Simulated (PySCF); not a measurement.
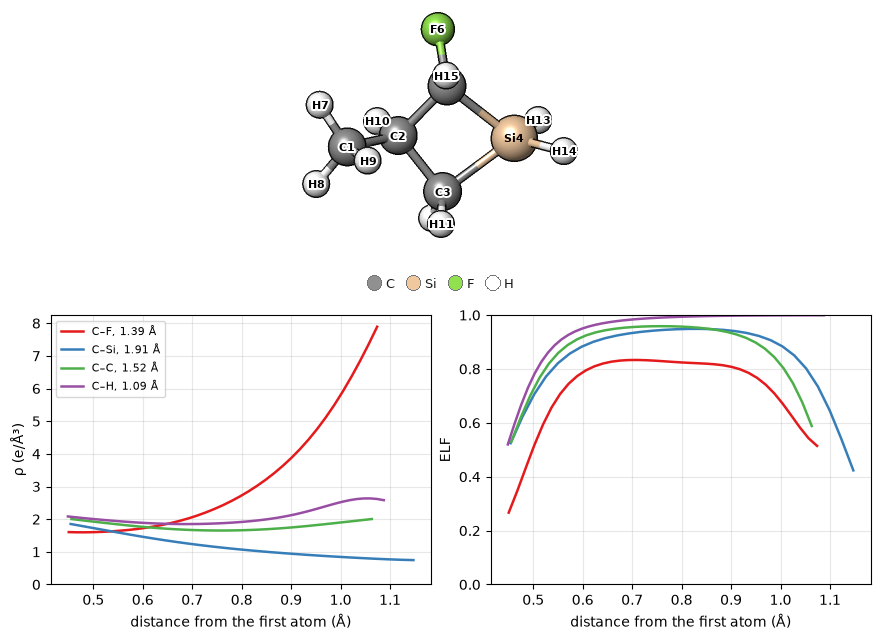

Figure. C₄H₉FSi. Total electron density and electron localisation function along straight lines between neighbouring atoms. The curves leave out the atomic cores. The structure is drawn too.

Geometry: GFN2-xTB.

Computed with PBE0/pcSseg-1, SCF density, gas phase, non-relativistic in PySCF.

```xyz
15

C    -1.8336   -0.2870   -0.1504
C    -0.4867    0.4140   -0.1228
C     0.5429   -0.1189   -1.1476
Si    1.9433   -0.0884    0.1538
C     0.3285    0.2044    1.1684
F     0.2874    1.2988    2.0173
H    -2.4827    0.1014    0.6321
H    -2.3216   -0.1319   -1.1109
H    -1.7071   -1.3578    0.0030
H    -0.6321    1.4879   -0.2608
H     0.2782   -1.1209   -1.4829
H     0.6393    0.5028   -2.0343
H     2.8214    1.0750    0.1185
H     2.6557   -1.3327    0.4328
H    -0.0375   -0.6386    1.7618
```

Q: Compare the contacts.

A: C–F (1.39 Å): the density is about 2 e/Å³ at the midpoint, with its minimum of 1.6 e/Å³ about 0.5 Å from C; the ELF peaks at about 0.85 between the atoms (a shared but strongly polarised pair).
C–Si (1.91 Å): the density is about 0.88 e/Å³ at the midpoint; the ELF peaks at about 0.95 between the atoms (a covalent bond).
C–C (1.52 Å): ρ at the midpoint is about 1.7 e/Å³; the ELF peaks at about 0.95 between the atoms, as expected for localised, covalent bonding.
C–H (1.09 Å): ρ at the midpoint is about 1.9 e/Å³; the ELF climbs to about 1 towards the hydrogen, as it does in any bond to H; a covalent bond by its length.

The PBE0/pcSseg-1 NMR shielding run behind this (15 atoms in its input) needed 20 s of wall time on one thread of Arm Neoverse V2, with a peak memory of 0.72 GiB. The host was shared with other jobs, which can slow a run.
